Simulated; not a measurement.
**SiH₂ClF: molecular dynamics (part 1 of 3)**

SiH₂ClF, computed with RKS B3LYP-D4/def2-SVP.

It belongs to a series of runs on one base structure; here: dynamics from the start.

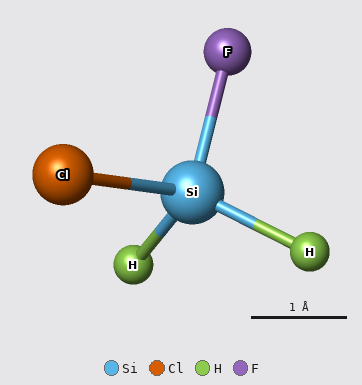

Fig. 1: The structure as given in the input (ball-and-stick view, seen at a tilt).

**Input**
```yaml
crystal:
  periodic: [false, false, false]
  atoms:
    - { symbol: Si, position_ang: [0.011426, -0.019286, 0.011328] }
    - { symbol: Cl, position_ang: [0.000918, -0.001443, 2.0714] }
    - { symbol: H, position_ang: [1.411768, 0.029245, -0.466481] }
    - { symbol: F, position_ang: [-0.753202, 1.305193, -0.521461] }
    - { symbol: H, position_ang: [-0.730711, -1.207709, -0.466686] }
basis:
  gaussian: { orbitals: def2-SVP }
hamiltonian:
  xc: b3lyp
  dispersion: d4
md:
  timestep: 0.5
  n_steps: 150
  ensemble: nvt_langevin
  temperature: 500.0
  initial_velocities: maxwell_boltzmann
  seed: 455228
  friction: 0.005
```

Command:
```bash
dft run input.yaml --threads 1 --pin off --max-ram 2048MiB --backend cpu --events-out ev --progress --plain --runs-dir out
```

**What the program printed**
```
Engine: dft, aarch64-unknown-linux-gnu
Functional definition: B3LYP
  parameter a0 = 0.2
  parameter ax = 0.72
  parameter ac = 0.81
  exchange = (1 - a0 - ax)*slater_x + ax*b88_x + a0*exact_x
  correlation = (1 - ac)*vwn_rpa_c + ac*lyp_c
591 factors; integrals over basis functions are off by at most 3.0e-4 eV
mean field evaluation 1: about -23143.3050 eV, gradient 3.0e1 eV
mean field evaluation 2: about -23141.0450 eV, gradient 5.0e1 eV
mean field evaluation 4: about -23144.7533 eV, gradient 9.5e-1 eV
mean field evaluation 8: about -23144.7557 eV, gradient 5.0e-3 eV
mean field -23144.75571162 eV, -850.5540843230 hartree, gradient 3.6e-5 eV, S^2 0.000000; 0 other end points of the search recorded, 0 dependent functions left out
the calculation of the forces begins
reference -23144.75590666 eV, -850.5540914909 hartree; 21, 21 occupied and 39, 39 virtual orbitals, 591 factors
md step     0: t =     0.00 fs  T =   400.0 K  F+E_penalty+E_count = -23144.89742110 eV  E_kin = 0.258520 eV  (22 SCF iters)
these checks for a lower state are left out or cut short: starts, cluster_reference, orbital_swaps, neighbouring_geometries, increment
591 factors; integrals over basis functions are off by at most 3.0e-4 eV
mean field evaluation 16: about -23144.7508 eV, gradient 1.3e-2 eV
mean field -23144.75078567 eV, -850.5539032977 hartree, gradient 1.4e-5 eV, S^2 0.000000; 0 other end points of the search recorded, 0 dependent functions left out
the calculation of the forces begins
reference -23144.75098047 eV, -850.5539104566 hartree; 21, 21 occupied and 39, 39 virtual orbitals, 591 factors
md step     1: t =     0.50 fs  T =   397.5 K  F+E_penalty+E_count = -23144.89241734 eV  E_kin = 0.256925 eV  (23 SCF iters, 3 dispersion substeps)
[... from here on the SCF iterations and repeated set-up lines of each step are left out, up to the last step ...]
md step     2: t =     1.00 fs  T =   360.1 K  F+E_penalty+E_count = -23144.87811628 eV  E_kin = 0.232751 eV  (23 SCF iters, 3 dispersion substeps)
md step     3: t =     1.50 fs  T =   303.7 K  F+E_penalty+E_count = -23144.85809038 eV  E_kin = 0.196273 eV  (23 SCF iters, 3 dispersion substeps)
md step     4: t =     2.00 fs  T =   271.6 K  F+E_penalty+E_count = -23144.83584384 eV  E_kin = 0.175539 eV  (23 SCF iters, 3 dispersion substeps)
md step     5: t =     2.50 fs  T =   242.4 K  F+E_penalty+E_count = -23144.81388545 eV  E_kin = 0.156638 eV  (23 SCF iters, 3 dispersion substeps)
md step     6: t =     3.00 fs  T =   181.6 K  F+E_penalty+E_count = -23144.79600769 eV  E_kin = 0.117374 eV  (23 SCF iters, 3 dispersion substeps)
md step     7: t =     3.50 fs  T =   149.0 K  F+E_penalty+E_count = -23144.78555410 eV  E_kin = 0.096305 eV  (20 SCF iters, 3 dispersion substeps)
md step     8: t =     4.00 fs  T =   156.0 K  F+E_penalty+E_count = -23144.78206272 eV  E_kin = 0.100844 eV  (21 SCF iters, 3 dispersion substeps)
md step     9: t =     4.50 fs  T =   172.1 K  F+E_penalty+E_count = -23144.78327116 eV  E_kin = 0.111226 eV  (23 SCF iters, 3 dispersion substeps)
md step    10: t =     5.00 fs  T =   184.6 K  F+E_penalty+E_count = -23144.78646711 eV  E_kin = 0.119334 eV  (23 SCF iters, 3 dispersion substeps)
md step    11: t =     5.50 fs  T =   198.1 K  F+E_penalty+E_count = -23144.78877618 eV  E_kin = 0.128021 eV  (22 SCF iters, 3 dispersion substeps)
md step    12: t =     6.00 fs  T =   210.7 K  F+E_penalty+E_count = -23144.78789542 eV  E_kin = 0.136181 eV  (22 SCF iters, 3 dispersion substeps)
md step    13: t =     6.50 fs  T =   193.7 K  F+E_penalty+E_count = -23144.78166219 eV  E_kin = 0.125193 eV  (23 SCF iters, 3 dispersion substeps)
md step    14: t =     7.00 fs  T =   201.6 K  F+E_penalty+E_count = -23144.76984139 eV  E_kin = 0.130309 eV  (23 SCF iters, 3 dispersion substeps)
md step    15: t =     7.50 fs  T =   169.2 K  F+E_penalty+E_count = -23144.75290286 eV  E_kin = 0.109356 eV  (23 SCF iters, 3 dispersion substeps)
md step    16: t =     8.00 fs  T =   136.1 K  F+E_penalty+E_count = -23144.73317731 eV  E_kin = 0.087974 eV  (23 SCF iters, 3 dispersion substeps)
md step    17: t =     8.50 fs  T =   105.3 K  F+E_penalty+E_count = -23144.71330447 eV  E_kin = 0.068069 eV  (21 SCF iters, 3 dispersion substeps)
md step    18: t =     9.00 fs  T =    79.6 K  F+E_penalty+E_count = -23144.69543233 eV  E_kin = 0.051457 eV  (20 SCF iters, 3 dispersion substeps)
md step    19: t =     9.50 fs  T =    55.1 K  F+E_penalty+E_count = -23144.68180469 eV  E_kin = 0.035586 eV  (22 SCF iters, 3 dispersion substeps)
md step    20: t =    10.00 fs  T =    45.2 K  F+E_penalty+E_count = -23144.67338606 eV  E_kin = 0.029205 eV  (20 SCF iters, 3 dispersion substeps)
md step    21: t =    10.50 fs  T =    43.2 K  F+E_penalty+E_count = -23144.67121047 eV  E_kin = 0.027917 eV  (17 SCF iters, 3 dispersion substeps)
md step    22: t =    11.00 fs  T =    48.5 K  F+E_penalty+E_count = -23144.67583917 eV  E_kin = 0.031363 eV  (17 SCF iters, 3 dispersion substeps)
md step    23: t =    11.50 fs  T =    65.3 K  F+E_penalty+E_count = -23144.68663406 eV  E_kin = 0.042230 eV  (20 SCF iters, 3 dispersion substeps)
md step    24: t =    12.00 fs  T =    82.7 K  F+E_penalty+E_count = -23144.70315465 eV  E_kin = 0.053475 eV  (20 SCF iters, 3 dispersion substeps)
md step    25: t =    12.50 fs  T =   129.7 K  F+E_penalty+E_count = -23144.72483073 eV  E_kin = 0.083828 eV  (21 SCF iters, 3 dispersion substeps)
md step    26: t =    13.00 fs  T =   149.4 K  F+E_penalty+E_count = -23144.74844922 eV  E_kin = 0.096565 eV  (23 SCF iters, 3 dispersion substeps)
md step    27: t =    13.50 fs  T =   180.0 K  F+E_penalty+E_count = -23144.77123788 eV  E_kin = 0.116307 eV  (23 SCF iters, 3 dispersion substeps)
md step    28: t =    14.00 fs  T =   198.5 K  F+E_penalty+E_count = -23144.79158920 eV  E_kin = 0.128315 eV  (22 SCF iters, 3 dispersion substeps)
md step    29: t =    14.50 fs  T =   212.3 K  F+E_penalty+E_count = -23144.80757876 eV  E_kin = 0.137187 eV  (22 SCF iters, 3 dispersion substeps)
md step    30: t =    15.00 fs  T =   239.1 K  F+E_penalty+E_count = -23144.81848676 eV  E_kin = 0.154526 eV  (22 SCF iters, 3 dispersion substeps)
md step    31: t =    15.50 fs  T =   224.4 K  F+E_penalty+E_count = -23144.82335638 eV  E_kin = 0.145030 eV  (22 SCF iters, 3 dispersion substeps)
md step    32: t =    16.00 fs  T =   229.6 K  F+E_penalty+E_count = -23144.82248910 eV  E_kin = 0.148368 eV  (22 SCF iters, 3 dispersion substeps)
md step    33: t =    16.50 fs  T =   216.7 K  F+E_penalty+E_count = -23144.81722799 eV  E_kin = 0.140040 eV  (22 SCF iters, 3 dispersion substeps)
md step    34: t =    17.00 fs  T =   217.9 K  F+E_penalty+E_count = -23144.81062402 eV  E_kin = 0.140805 eV  (23 SCF iters, 3 dispersion substeps)
md step    35: t =    17.50 fs  T =   198.1 K  F+E_penalty+E_count = -23144.80536262 eV  E_kin = 0.128023 eV  (23 SCF iters, 3 dispersion substeps)
md step    36: t =    18.00 fs  T =   196.7 K  F+E_penalty+E_count = -23144.80399570 eV  E_kin = 0.127155 eV  (23 SCF iters, 3 dispersion substeps)
md step    37: t =    18.50 fs  T =   197.8 K  F+E_penalty+E_count = -23144.80832523 eV  E_kin = 0.127847 eV  (20 SCF iters, 3 dispersion substeps)
md step    38: t =    19.00 fs  T =   203.4 K  F+E_penalty+E_count = -23144.81829981 eV  E_kin = 0.131480 eV  (23 SCF iters, 3 dispersion substeps)
md step    39: t =    19.50 fs  T =   231.8 K  F+E_penalty+E_count = -23144.83212255 eV  E_kin = 0.149807 eV  (23 SCF iters, 3 dispersion substeps)
md step    40: t =    20.00 fs  T =   252.7 K  F+E_penalty+E_count = -23144.84671769 eV  E_kin = 0.163302 eV  (22 SCF iters, 3 dispersion substeps)
md step    41: t =    20.50 fs  T =   285.2 K  F+E_penalty+E_count = -23144.85848376 eV  E_kin = 0.184311 eV  (23 SCF iters, 3 dispersion substeps)
md step    42: t =    21.00 fs  T =   309.6 K  F+E_penalty+E_count = -23144.86461576 eV  E_kin = 0.200093 eV  (23 SCF iters, 3 dispersion substeps)
md step    43: t =    21.50 fs  T =   323.8 K  F+E_penalty+E_count = -23144.86313101 eV  E_kin = 0.209292 eV  (23 SCF iters, 3 dispersion substeps)
md step    44: t =    22.00 fs  T =   289.1 K  F+E_penalty+E_count = -23144.85448255 eV  E_kin = 0.186873 eV  (24 SCF iters, 3 dispersion substeps)
md step    45: t =    22.50 fs  T =   290.8 K  F+E_penalty+E_count = -23144.84043432 eV  E_kin = 0.187918 eV  (26 SCF iters, 3 dispersion substeps)
md step    46: t =    23.00 fs  T =   287.5 K  F+E_penalty+E_count = -23144.82269479 eV  E_kin = 0.185824 eV  (26 SCF iters, 3 dispersion substeps)
md step    47: t =    23.50 fs  T =   274.5 K  F+E_penalty+E_count = -23144.80315116 eV  E_kin = 0.177415 eV  (26 SCF iters, 3 dispersion substeps)
md step    48: t =    24.00 fs  T =   252.7 K  F+E_penalty+E_count = -23144.78381912 eV  E_kin = 0.163312 eV  (23 SCF iters, 3 dispersion substeps)
md step    49: t =    24.50 fs  T =   237.1 K  F+E_penalty+E_count = -23144.76653489 eV  E_kin = 0.153249 eV  (22 SCF iters, 3 dispersion substeps)
md step    50: t =    25.00 fs  T =   226.2 K  F+E_penalty+E_count = -23144.75211452 eV  E_kin = 0.146204 eV  (22 SCF iters, 3 dispersion substeps)
md step    51: t =    25.50 fs  T =   224.1 K  F+E_penalty+E_count = -23144.74252745 eV  E_kin = 0.144825 eV  (23 SCF iters, 3 dispersion substeps)
md step    52: t =    26.00 fs  T =   224.9 K  F+E_penalty+E_count = -23144.73774623 eV  E_kin = 0.145345 eV  (23 SCF iters, 3 dispersion substeps)
md step    53: t =    26.50 fs  T =   203.8 K  F+E_penalty+E_count = -23144.73638423 eV  E_kin = 0.131740 eV  (23 SCF iters, 3 dispersion substeps)
md step    54: t =    27.00 fs  T =   218.6 K  F+E_penalty+E_count = -23144.73757870 eV  E_kin = 0.141262 eV  (23 SCF iters, 3 dispersion substeps)
md step    55: t =    27.50 fs  T =   223.5 K  F+E_penalty+E_count = -23144.74134901 eV  E_kin = 0.144461 eV  (23 SCF iters, 3 dispersion substeps)
md step    56: t =    28.00 fs  T =   230.7 K  F+E_penalty+E_count = -23144.74722873 eV  E_kin = 0.149127 eV  (23 SCF iters, 3 dispersion substeps)
md step    57: t =    28.50 fs  T =   243.7 K  F+E_penalty+E_count = -23144.75252404 eV  E_kin = 0.157501 eV  (26 SCF iters, 3 dispersion substeps)
md step    58: t =    29.00 fs  T =   251.8 K  F+E_penalty+E_count = -23144.75497673 eV  E_kin = 0.162710 eV  (26 SCF iters, 3 dispersion substeps)
md step    59: t =    29.50 fs  T =   240.2 K  F+E_penalty+E_count = -23144.75384765 eV  E_kin = 0.155235 eV  (24 SCF iters, 3 dispersion substeps)
md step    60: t =    30.00 fs  T =   246.5 K  F+E_penalty+E_count = -23144.74813335 eV  E_kin = 0.159321 eV  (25 SCF iters, 3 dispersion substeps)
md step    61: t =    30.50 fs  T =   215.6 K  F+E_penalty+E_count = -23144.73677398 eV  E_kin = 0.139322 eV  (25 SCF iters, 3 dispersion substeps)
md step    62: t =    31.00 fs  T =   200.5 K  F+E_penalty+E_count = -23144.72128298 eV  E_kin = 0.129609 eV  (25 SCF iters, 3 dispersion substeps)
md step    63: t =    31.50 fs  T =   164.3 K  F+E_penalty+E_count = -23144.70521462 eV  E_kin = 0.106180 eV  (23 SCF iters, 3 dispersion substeps)
md step    64: t =    32.00 fs  T =   146.7 K  F+E_penalty+E_count = -23144.69115228 eV  E_kin = 0.094839 eV  (23 SCF iters, 3 dispersion substeps)
md step    65: t =    32.50 fs  T =   137.0 K  F+E_penalty+E_count = -23144.68141641 eV  E_kin = 0.088544 eV  (23 SCF iters, 3 dispersion substeps)
md step    66: t =    33.00 fs  T =   137.7 K  F+E_penalty+E_count = -23144.67956057 eV  E_kin = 0.088989 eV  (22 SCF iters, 3 dispersion substeps)
md step    67: t =    33.50 fs  T =   145.7 K  F+E_penalty+E_count = -23144.68620370 eV  E_kin = 0.094170 eV  (23 SCF iters, 3 dispersion substeps)
md step    68: t =    34.00 fs  T =   164.1 K  F+E_penalty+E_count = -23144.69974804 eV  E_kin = 0.106048 eV  (23 SCF iters, 3 dispersion substeps)
md step    69: t =    34.50 fs  T =   177.6 K  F+E_penalty+E_count = -23144.71696894 eV  E_kin = 0.114810 eV  (23 SCF iters, 3 dispersion substeps)
md step    70: t =    35.00 fs  T =   216.3 K  F+E_penalty+E_count = -23144.73462802 eV  E_kin = 0.139824 eV  (25 SCF iters, 3 dispersion substeps)
md step    71: t =    35.50 fs  T =   252.3 K  F+E_penalty+E_count = -23144.74978763 eV  E_kin = 0.163086 eV  (25 SCF iters, 3 dispersion substeps)
md step    72: t =    36.00 fs  T =   265.2 K  F+E_penalty+E_count = -23144.75994980 eV  E_kin = 0.171406 eV  (25 SCF iters, 3 dispersion substeps)
md step    73: t =    36.50 fs  T =   284.1 K  F+E_penalty+E_count = -23144.76517746 eV  E_kin = 0.183583 eV  (23 SCF iters, 3 dispersion substeps)
md step    74: t =    37.00 fs  T =   296.4 K  F+E_penalty+E_count = -23144.76658981 eV  E_kin = 0.191545 eV  (23 SCF iters, 3 dispersion substeps)
md step    75: t =    37.50 fs  T =   320.8 K  F+E_penalty+E_count = -23144.76429996 eV  E_kin = 0.207365 eV  (23 SCF iters, 3 dispersion substeps)
md step    76: t =    38.00 fs  T =   290.7 K  F+E_penalty+E_count = -23144.75942161 eV  E_kin = 0.187882 eV  (23 SCF iters, 3 dispersion substeps)
md step    77: t =    38.50 fs  T =   278.0 K  F+E_penalty+E_count = -23144.75423615 eV  E_kin = 0.179687 eV  (23 SCF iters, 3 dispersion substeps)
md step    78: t =    39.00 fs  T =   260.3 K  F+E_penalty+E_count = -23144.74980538 eV  E_kin = 0.168236 eV  (23 SCF iters, 3 dispersion substeps)
md step    79: t =    39.50 fs  T =   253.7 K  F+E_penalty+E_count = -23144.74696136 eV  E_kin = 0.163964 eV  (23 SCF iters, 3 dispersion substeps)
md step    80: t =    40.00 fs  T =   246.0 K  F+E_penalty+E_count = -23144.74618961 eV  E_kin = 0.158972 eV  (22 SCF iters, 3 dispersion substeps)
md step    81: t =    40.50 fs  T =   245.6 K  F+E_penalty+E_count = -23144.74790049 eV  E_kin = 0.158759 eV  (23 SCF iters, 3 dispersion substeps)
md step    82: t =    41.00 fs  T =   261.9 K  F+E_penalty+E_count = -23144.75175181 eV  E_kin = 0.169256 eV  (23 SCF iters, 3 dispersion substeps)
md step    83: t =    41.50 fs  T =   268.9 K  F+E_penalty+E_count = -23144.75631055 eV  E_kin = 0.173800 eV  (23 SCF iters, 3 dispersion substeps)
md step    84: t =    42.00 fs  T =   266.5 K  F+E_penalty+E_count = -23144.76176384 eV  E_kin = 0.172247 eV  (22 SCF iters, 3 dispersion substeps)
md step    85: t =    42.50 fs  T =   274.5 K  F+E_penalty+E_count = -23144.76761203 eV  E_kin = 0.177427 eV  (21 SCF iters, 3 dispersion substeps)
md step    86: t =    43.00 fs  T =   304.7 K  F+E_penalty+E_count = -23144.77364596 eV  E_kin = 0.196917 eV  (23 SCF iters, 3 dispersion substeps)
md step    87: t =    43.50 fs  T =   324.5 K  F+E_penalty+E_count = -23144.77861661 eV  E_kin = 0.209741 eV  (23 SCF iters, 3 dispersion substeps)
md step    88: t =    44.00 fs  T =   309.1 K  F+E_penalty+E_count = -23144.78044909 eV  E_kin = 0.199759 eV  (23 SCF iters, 3 dispersion substeps)
md step    89: t =    44.50 fs  T =   302.7 K  F+E_penalty+E_count = -23144.77856078 eV  E_kin = 0.195656 eV  (23 SCF iters, 3 dispersion substeps)
md step    90: t =    45.00 fs  T =   268.4 K  F+E_penalty+E_count = -23144.77323644 eV  E_kin = 0.173488 eV  (23 SCF iters, 3 dispersion substeps)
md step    91: t =    45.50 fs  T =   273.7 K  F+E_penalty+E_count = -23144.76515660 eV  E_kin = 0.176885 eV  (23 SCF iters, 3 dispersion substeps)
md step    92: t =    46.00 fs  T =   268.6 K  F+E_penalty+E_count = -23144.75510381 eV  E_kin = 0.173604 eV  (23 SCF iters, 3 dispersion substeps)
md step    93: t =    46.50 fs  T =   212.8 K  F+E_penalty+E_count = -23144.74575620 eV  E_kin = 0.137517 eV  (23 SCF iters, 3 dispersion substeps)
md step    94: t =    47.00 fs  T =   223.3 K  F+E_penalty+E_count = -23144.73991287 eV  E_kin = 0.144343 eV  (21 SCF iters, 3 dispersion substeps)
md step    95: t =    47.50 fs  T =   224.5 K  F+E_penalty+E_count = -23144.74013857 eV  E_kin = 0.145118 eV  (20 SCF iters, 3 dispersion substeps)
md step    96: t =    48.00 fs  T =   238.6 K  F+E_penalty+E_count = -23144.74673709 eV  E_kin = 0.154216 eV  (20 SCF iters, 3 dispersion substeps)
md step    97: t =    48.50 fs  T =   260.7 K  F+E_penalty+E_count = -23144.75807971 eV  E_kin = 0.168520 eV  (20 SCF iters, 3 dispersion substeps)
md step    98: t =    49.00 fs  T =   301.2 K  F+E_penalty+E_count = -23144.77342797 eV  E_kin = 0.194686 eV  (22 SCF iters, 3 dispersion substeps)
md step    99: t =    49.50 fs  T =   328.4 K  F+E_penalty+E_count = -23144.79083845 eV  E_kin = 0.212247 eV  (21 SCF iters, 3 dispersion substeps)
md step   100: t =    50.00 fs  T =   343.0 K  F+E_penalty+E_count = -23144.80685163 eV  E_kin = 0.221698 eV  (22 SCF iters, 3 dispersion substeps)
md step   101: t =    50.50 fs  T =   351.6 K  F+E_penalty+E_count = -23144.81880773 eV  E_kin = 0.227252 eV  (22 SCF iters, 3 dispersion substeps)
md step   102: t =    51.00 fs  T =   354.7 K  F+E_penalty+E_count = -23144.82590912 eV  E_kin = 0.229221 eV  (22 SCF iters, 3 dispersion substeps)
md step   103: t =    51.50 fs  T =   369.6 K  F+E_penalty+E_count = -23144.82799498 eV  E_kin = 0.238877 eV  (22 SCF iters, 3 dispersion substeps)
md step   104: t =    52.00 fs  T =   364.2 K  F+E_penalty+E_count = -23144.82490262 eV  E_kin = 0.235410 eV  (22 SCF iters, 3 dispersion substeps)
md step   105: t =    52.50 fs  T =   343.4 K  F+E_penalty+E_count = -23144.81697924 eV  E_kin = 0.221969 eV  (22 SCF iters, 3 dispersion substeps)
md step   106: t =    53.00 fs  T =   337.8 K  F+E_penalty+E_count = -23144.80549130 eV  E_kin = 0.218303 eV  (22 SCF iters, 3 dispersion substeps)
md step   107: t =    53.50 fs  T =   320.5 K  F+E_penalty+E_count = -23144.79229101 eV  E_kin = 0.207116 eV  (22 SCF iters, 3 dispersion substeps)
md step   108: t =    54.00 fs  T =   315.7 K  F+E_penalty+E_count = -23144.77936972 eV  E_kin = 0.204042 eV  (22 SCF iters, 3 dispersion substeps)
md step   109: t =    54.50 fs  T =   273.0 K  F+E_penalty+E_count = -23144.76869245 eV  E_kin = 0.176415 eV  (22 SCF iters, 3 dispersion substeps)
md step   110: t =    55.00 fs  T =   260.1 K  F+E_penalty+E_count = -23144.76184432 eV  E_kin = 0.168133 eV  (22 SCF iters, 3 dispersion substeps)
md step   111: t =    55.50 fs  T =   273.3 K  F+E_penalty+E_count = -23144.75997285 eV  E_kin = 0.176603 eV  (22 SCF iters, 3 dispersion substeps)
md step   112: t =    56.00 fs  T =   274.6 K  F+E_penalty+E_count = -23144.76134405 eV  E_kin = 0.177504 eV  (22 SCF iters, 3 dispersion substeps)
md step   113: t =    56.50 fs  T =   283.1 K  F+E_penalty+E_count = -23144.76422215 eV  E_kin = 0.182952 eV  (22 SCF iters, 3 dispersion substeps)
md step   114: t =    57.00 fs  T =   286.2 K  F+E_penalty+E_count = -23144.76815049 eV  E_kin = 0.184980 eV  (24 SCF iters, 3 dispersion substeps)
md step   115: t =    57.50 fs  T =   274.9 K  F+E_penalty+E_count = -23144.77105916 eV  E_kin = 0.177650 eV  (24 SCF iters, 3 dispersion substeps)
md step   116: t =    58.00 fs  T =   284.9 K  F+E_penalty+E_count = -23144.77162515 eV  E_kin = 0.184118 eV  (23 SCF iters, 3 dispersion substeps)
md step   117: t =    58.50 fs  T =   291.4 K  F+E_penalty+E_count = -23144.76871258 eV  E_kin = 0.188311 eV  (23 SCF iters, 3 dispersion substeps)
md step   118: t =    59.00 fs  T =   288.7 K  F+E_penalty+E_count = -23144.76198616 eV  E_kin = 0.186556 eV  (23 SCF iters, 3 dispersion substeps)
md step   119: t =    59.50 fs  T =   266.4 K  F+E_penalty+E_count = -23144.75122658 eV  E_kin = 0.172175 eV  (25 SCF iters, 3 dispersion substeps)
md step   120: t =    60.00 fs  T =   224.4 K  F+E_penalty+E_count = -23144.73722296 eV  E_kin = 0.145033 eV  (24 SCF iters, 3 dispersion substeps)
md step   121: t =    60.50 fs  T =   213.6 K  F+E_penalty+E_count = -23144.72276131 eV  E_kin = 0.138055 eV  (23 SCF iters, 3 dispersion substeps)
md step   122: t =    61.00 fs  T =   164.6 K  F+E_penalty+E_count = -23144.71002910 eV  E_kin = 0.106402 eV  (23 SCF iters, 3 dispersion substeps)
md step   123: t =    61.50 fs  T =   134.6 K  F+E_penalty+E_count = -23144.70096858 eV  E_kin = 0.086982 eV  (22 SCF iters, 3 dispersion substeps)
md step   124: t =    62.00 fs  T =   134.8 K  F+E_penalty+E_count = -23144.69659047 eV  E_kin = 0.087102 eV  (22 SCF iters, 3 dispersion substeps)
md step   125: t =    62.50 fs  T =   125.9 K  F+E_penalty+E_count = -23144.69651095 eV  E_kin = 0.081345 eV  (22 SCF iters, 3 dispersion substeps)
md step   126: t =    63.00 fs  T =   128.7 K  F+E_penalty+E_count = -23144.70136411 eV  E_kin = 0.083189 eV  (22 SCF iters, 3 dispersion substeps)
md step   127: t =    63.50 fs  T =   134.2 K  F+E_penalty+E_count = -23144.71100265 eV  E_kin = 0.086718 eV  (22 SCF iters, 3 dispersion substeps)
md step   128: t =    64.00 fs  T =   161.7 K  F+E_penalty+E_count = -23144.72409830 eV  E_kin = 0.104495 eV  (23 SCF iters, 3 dispersion substeps)
md step   129: t =    64.50 fs  T =   190.1 K  F+E_penalty+E_count = -23144.73962783 eV  E_kin = 0.122860 eV  (22 SCF iters, 3 dispersion substeps)
md step   130: t =    65.00 fs  T =   210.0 K  F+E_penalty+E_count = -23144.75444332 eV  E_kin = 0.135702 eV  (25 SCF iters, 3 dispersion substeps)
md step   131: t =    65.50 fs  T =   201.3 K  F+E_penalty+E_count = -23144.76494011 eV  E_kin = 0.130081 eV  (24 SCF iters, 3 dispersion substeps)
```

Cost: the B3LYP-D4/def2-SVP dynamics run behind this (5 atoms in its input) took 3.2 min of wall time on one thread of Arm Neoverse V2, with a peak memory of 0.11 GiB. The host was shared, and the program was a development build.
